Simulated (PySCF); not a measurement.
# 3-methyl-2-butanol: runs on many settings

Which settings matter for 3-methyl-2-butanol (`CC(C)[C@H](C)O`), and how do bad ones show?

Programs: PySCF 2.14.0, with density-fitted response routines of our own. Each step states its level of theory. These are calculated values for one molecule in the gas phase, unless marked as measured. Atoms are numbered from 0 throughout.

### Step 1. Starting geometry

18 atoms, charge 0, multiplicity 1; geometry from: GFN2-xTB.

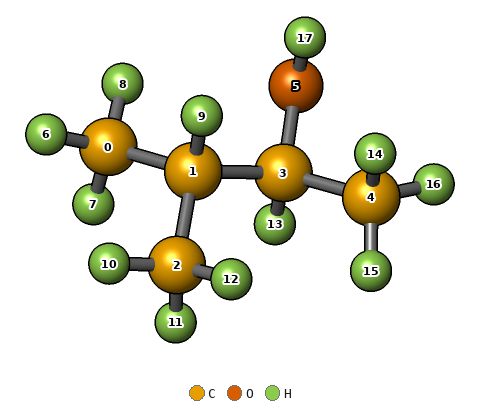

As it starts; carbon amber, oxygen orange, hydrogen green, atoms numbered; sticks join atoms by distance.

### Step 2. Indirect couplings: PBE0/SBKJC-VDZ

Job settings and geometry (Å):

```
{"job": {"kind": "j", "xc": "PBE0", "basis": "SBKJC-VDZ", "scf": {"damp": 2.0, "max_cycle": 89}}, "charge": 0, "multiplicity": 1}
C     -1.342685     1.373701    -0.201507
C     -0.503047     0.204943     0.313272
C     -1.268783    -1.104504     0.145292
C      0.855825     0.176187    -0.415688
C      1.745911    -0.977371     0.052082
O      1.531648     1.409173    -0.266725
H     -2.233503     1.503326     0.408628
H     -1.649869     1.189483    -1.228509
H     -0.764935     2.294333    -0.178725
H     -0.304709     0.361435     1.382261
H     -2.258741    -1.011139     0.586375
H     -1.385215    -1.340230    -0.910309
H     -0.758406    -1.930636     0.632676
H      0.685067     0.090274    -1.494395
H      1.804326    -0.996597     1.139561
H      1.365275    -1.931155    -0.298407
H      2.748184    -0.839722    -0.347157
H      1.724898     1.534818     0.669619
```

Level: PBE0/SBKJC-VDZ indirect spin-spin coupling, non-relativistic, gas phase.

Command:

```
$ OMP_NUM_THREADS=1 python probes_run.py task.json out
```

The driver reads the jobs from task.json and runs them one after another.

The program printed:

```text
damping 2.00 in the first 6 cycles
final grid: 131712 points
cycle   1  E = -50.7736265385  dE = -3.087e+00  |g| = 1.509e+00  |ddm| = 6.202e+00
cycle   2  E = -38.6601147468  dE =  1.211e+01  |g| = 4.943e+00  |ddm| = 1.003e+02
cycle   3  E = 6.1968576918  dE =  4.486e+01  |g| = 6.059e+00  |ddm| = 2.293e+02
cycle   4  E = 46.6007336478  dE =  4.040e+01  |g| = 6.275e+00  |ddm| = 1.470e+02
cycle   5  E = 57.0926408336  dE =  1.049e+01  |g| = 5.616e+00  |ddm| = 1.676e+02
cycle   6  E = 12.2910476464  dE = -4.480e+01  |g| = 7.696e+00  |ddm| = 4.144e+02
cycle   7  E = 42.9053058881  dE =  3.061e+01  |g| = 7.147e+00  |ddm| = 1.019e+02
cycle   8  E = -23.9690282224  dE = -6.687e+01  |g| = 6.019e+00  |ddm| = 1.218e+02
cycle   9  E = -50.0673363362  dE = -2.610e+01  |g| = 1.982e+00  |ddm| = 8.406e+01
cycle  10  E = -50.7085967486  dE = -6.413e-01  |g| = 1.441e+00  |ddm| = 9.278e+00
cycle  11  E = -51.2537296329  dE = -5.451e-01  |g| = 4.824e-01  |ddm| = 4.185e+00
cycle  12  E = -51.3078386197  dE = -5.411e-02  |g| = 2.001e-01  |ddm| = 9.556e-01
cycle  13  E = -51.3145380565  dE = -6.699e-03  |g| = 1.601e-01  |ddm| = 5.569e-01
cycle  14  E = -51.3211795830  dE = -6.642e-03  |g| = 2.081e-02  |ddm| = 3.661e-01
cycle  15  E = -51.3213127897  dE = -1.332e-04  |g| = 7.229e-03  |ddm| = 7.283e-02
cycle  16  E = -51.3213277869  dE = -1.500e-05  |g| = 1.513e-03  |ddm| = 1.597e-02
cycle  17  E = -51.3213284678  dE = -6.809e-07  |g| = 1.798e-04  |ddm| = 3.733e-03
cycle  18  E = -51.3213284795  dE = -1.167e-08  |g| = 3.764e-05  |ddm| = 6.062e-04
cycle  19  E = -51.3213284799  dE = -4.127e-10  |g| = 1.295e-05  |ddm| = 1.082e-04
converged SCF energy = -51.3213284799

Indirect spin-spin couplings (Hz)
  i      j    bonds     total        FC       PSO       DSO        SD
  0 C    1 C    1     -0.188     0.000    -0.381     0.193         -
  0 C    2 C    2     -0.139     0.000    -0.159     0.019         -
  0 C    3 C    2     -0.038     0.000    -0.078     0.040         -
  0 C    4 C    3     -0.026     0.000     0.010    -0.036         -
  0 C    5 O    3      0.100    -0.000     0.110    -0.010         -
  0 C    6 H    1      1.383     0.002     0.714     0.667         -
  0 C    7 H    1      1.306    -0.002     0.619     0.690         -
  0 C    8 H    1      1.289    -0.002     0.611     0.680         -
  0 C    9 H    2     -0.036     0.001    -0.039     0.002         -
  0 C   10 H    3      0.014    -0.000    -0.034     0.048         -
  0 C   11 H    3     -0.038    -0.000    -0.036    -0.001         -
  0 C   12 H    3     -0.167    -0.003     0.075    -0.240         -
  0 C   13 H    3      0.082    -0.000     0.012     0.070         -
  1 C    2 C    1     -0.151     0.000    -0.344     0.193         -
  1 C    3 C    1     -0.499     0.000    -0.729     0.230         -
  1 C    4 C    2     -0.103     0.000    -0.136     0.033         -
  1 C    5 O    2      0.379    -0.000     0.400    -0.021         -
  1 C    6 H    2      0.047     0.002     0.043     0.002         -
  1 C    7 H    2      0.064     0.001     0.040     0.022         -
  1 C    8 H    2      0.070     0.001     0.045     0.024         -
  1 C    9 H    1      1.458     0.008     0.498     0.952         -
  1 C   10 H    2      0.071     0.001     0.060     0.010         -
  1 C   11 H    2      0.079     0.001     0.054     0.024         -
  1 C   12 H    2      0.040     0.001     0.027     0.011         -
  1 C   13 H    2      0.033     0.001    -0.050     0.082         -
  1 C   14 H    3      0.068    -0.000    -0.040     0.108         -
  1 C   15 H    3     -0.013    -0.000    -0.025     0.013         -
  1 C   16 H    3     -0.149    -0.001     0.064    -0.212         -
  1 C   17 H    3      0.121    -0.000     0.070     0.051         -
  2 C    3 C    2     -0.043     0.000    -0.083     0.040         -
  2 C    4 C    3     -0.003     0.000    -0.022     0.019         -
  2 C    5 O    3      0.064    -0.000     0.046     0.019         -
  2 C    6 H    3     -0.007    -0.000     0.001    -0.008         -
  2 C    7 H    3      0.013    -0.001    -0.030     0.043         -
  2 C    8 H    3     -0.154    -0.003     0.091    -0.241         -
  2 C    9 H    2     -0.023     0.001    -0.021    -0.003         -
  2 C   10 H    1      1.334    -0.002     0.680     0.655         -
  2 C   11 H    1      1.283    -0.006     0.609     0.680         -
  2 C   12 H    1      1.359    -0.004     0.685     0.678         -
  2 C   13 H    3      0.022    -0.000    -0.018     0.039         -
  3 C    4 C    1     -0.407     0.000    -0.609     0.202         -
  3 C    5 O    1     -0.488    -0.000    -0.341    -0.146         -
  3 C    6 H    3     -0.122    -0.001     0.078    -0.199         -
  3 C    7 H    3      0.017    -0.000    -0.048     0.066         -
  3 C    8 H    3      0.021     0.000    -0.071     0.092         -
  3 C    9 H    2      0.021     0.001    -0.097     0.117         -
  3 C   10 H    3     -0.096    -0.002     0.096    -0.191         -
  3 C   11 H    3      0.118    -0.001    -0.000     0.119         -
  3 C   12 H    3      0.056    -0.000     0.004     0.052         -
  3 C   13 H    1      0.859     0.004    -0.125     0.979         -
  3 C   14 H    2     -0.007     0.001    -0.058     0.049         -
  3 C   15 H    2      0.063     0.003     0.018     0.042         -
  3 C   16 H    2      0.004     0.002    -0.037     0.040         -
  3 C   17 H    2      0.038     0.000     0.257    -0.219         -
  4 C    5 O    2      0.419    -0.000     0.431    -0.012         -
  4 C    9 H    3      0.034    -0.000    -0.011     0.046         -
  4 C   13 H    2     -0.077     0.001    -0.072    -0.006         -
  4 C   14 H    1      1.354    -0.004     0.652     0.707         -
  4 C   15 H    1      1.319    -0.007     0.641     0.685         -
  4 C   16 H    1      1.311    -0.000     0.651     0.660         -
  4 C   17 H    3      0.035    -0.001     0.032     0.004         -
  5 O    9 H    3     -0.113     0.000    -0.079    -0.034         -
  5 O   13 H    2     -0.590    -0.002    -0.575    -0.014         -
  5 O   14 H    3     -0.028     0.000    -0.040     0.012         -
  5 O   15 H    3      0.209     0.001     0.076     0.132         -
  5 O   16 H    3      0.065     0.000     0.096    -0.031         -
  5 O   17 H    1     -9.284    -0.008    -8.620    -0.656         -
  6 H    7 H    2    -12.004   -11.221     0.690    -1.473         -
  6 H    8 H    2    -12.049   -11.247     0.661    -1.463         -
  6 H    9 H    3      2.909     3.058    -0.066    -0.083         -
  6 H   10 H    4      0.171    -0.181    -0.466     0.817         -
  6 H   11 H    4     -0.596    -0.195     0.187    -0.588         -
  6 H   12 H    4     -0.693    -0.189     0.378    -0.882         -
  6 H   13 H    4     -0.715    -0.224     0.443    -0.934         -
  6 H   14 H    5     -0.342    -0.062     0.306    -0.586         -
  6 H   15 H    5     -0.326     0.030     0.374    -0.730         -
  6 H   17 H    5     -0.300     0.072     0.244    -0.615         -
  7 H    8 H    2    -12.567   -11.816     0.599    -1.350         -
  7 H    9 H    3      7.832     8.672     0.678    -1.517         -
  7 H   10 H    4     -0.333    -0.143    -0.029    -0.161         -
  7 H   12 H    4     -0.623    -0.071     0.419    -0.972         -
  7 H   13 H    4      0.285    -0.160    -0.521     0.965         -
  7 H   14 H    5     -0.321     0.076     0.406    -0.803         -
  7 H   15 H    5     -0.214     0.024     0.188    -0.426         -
  7 H   16 H    5     -0.411    -0.056     0.329    -0.685         -
  7 H   17 H    5     -0.715     0.028     0.395    -1.137         -
  8 H    9 H    3      1.722     1.936     0.041    -0.256         -
  8 H   10 H    4     -0.320     0.197     0.433    -0.951         -
  8 H   11 H    4     -0.800    -0.292     0.400    -0.908         -
  8 H   12 H    4      1.321     1.873     0.559    -1.111         -
  8 H   13 H    4     -0.316    -0.163    -0.028    -0.124         -
  8 H   14 H    5     -0.286     0.027     0.259    -0.571         -
  8 H   15 H    5     -0.401     0.019     0.400    -0.820         -
  8 H   16 H    5     -0.335     0.067     0.320    -0.722         -
  9 H   10 H    3      1.772     2.029     0.042    -0.299         -
  9 H   11 H    3      7.865     8.707     0.669    -1.512         -
  9 H   12 H    3      3.063     3.196    -0.080    -0.054         -
  9 H   13 H    3      5.686     6.486     0.681    -1.480         -
  9 H   14 H    4      0.272    -0.239    -0.595     1.106         -
  9 H   15 H    4     -0.401    -0.064     0.199    -0.536         -
  9 H   16 H    4     -0.772    -0.305     0.371    -0.838         -
  9 H   17 H    4      0.624    -0.069    -0.646     1.339         -
 10 H   11 H    2    -12.409   -11.580     0.634    -1.463         -
 10 H   12 H    2    -12.455   -11.611     0.630    -1.474         -
 10 H   13 H    4     -0.827    -0.371     0.388    -0.844         -
 10 H   14 H    5     -0.280     0.026     0.250    -0.555         -
 10 H   16 H    5     -0.497    -0.004     0.464    -0.957         -
 10 H   17 H    5     -0.437    -0.079     0.371    -0.729         -
 11 H   12 H    2    -11.827   -11.020     0.609    -1.416         -
 11 H   13 H    4      0.295    -0.174    -0.552     1.020         -
 11 H   14 H    5     -0.313     0.076     0.269    -0.657         -
 11 H   15 H    5      0.267     0.016    -0.359     0.610         -
 11 H   16 H    5     -0.345    -0.006     0.283    -0.622         -
 11 H   17 H    5     -0.547     0.011     0.444    -1.002         -
 12 H   13 H    4     -0.431    -0.128     0.169    -0.472         -
 12 H   14 H    5      0.356     0.012    -0.401     0.746         -
 12 H   15 H    5      0.834     0.021    -0.755     1.568         -
 12 H   16 H    5     -0.201     0.104     0.295    -0.600         -
 12 H   17 H    5     -0.244     0.029     0.252    -0.525         -
 13 H   14 H    3      7.365     8.266     0.626    -1.528         -
 13 H   15 H    3      2.697     2.811    -0.117     0.002         -
 13 H   16 H    3      1.550     1.830     0.067    -0.348         -
 13 H   17 H    3      9.930    11.758     0.940    -2.768         -
 14 H   15 H    2    -12.316   -11.548     0.643    -1.412         -
 14 H   16 H    2    -11.631   -10.872     0.677    -1.436         -
 14 H   17 H    4      0.479     0.027    -0.456     0.909         -
 15 H   16 H    2    -12.958   -12.173     0.700    -1.484         -
 15 H   17 H    4     -1.315    -0.581     0.491    -1.225         -
 16 H   17 H    4     -0.568    -0.220    -0.026    -0.322         -
```

Wall time 8.9 s (1 thread of Arm Neoverse V2, shared host); peak memory 0.51 GiB.

A normal end doesn't make this result sound: the basis SBKJC-VDZ leaves the core to a potential or lacks core functions, which properties at the nuclei need.

(Continued in part 2 of 2.)
